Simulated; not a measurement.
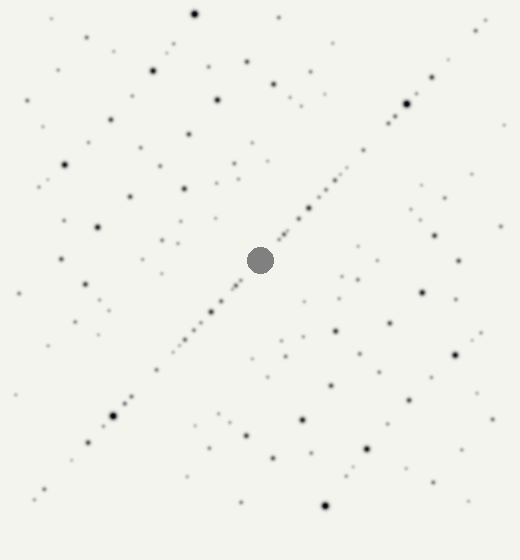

Simulated back-reflection Laue pattern (white X-rays, 0.45 to 2.2 Å, flat plate covering ±45° about the beam, kinematic intensities, seen from the source).

Which symmetry elements lie along the beam?

Answer. 2mm: a twofold axis with two mirror lines.

The crystal is Er, space group P6_3/mmc (No. 194), a = 3.531 Å, c = 11.362 Å (hexagonal axes). Structure: the input geometry of an electronic-structure calculation (not necessarily at equilibrium); the starting structure was generated, so it need not be a known form of this composition.

The direction [210] points towards the source.

Time and hardware: the PBE+U single point behind this (4 atoms in its input) took 17 min (wall time) on 4 threads (processor not recorded). The program was a development build.
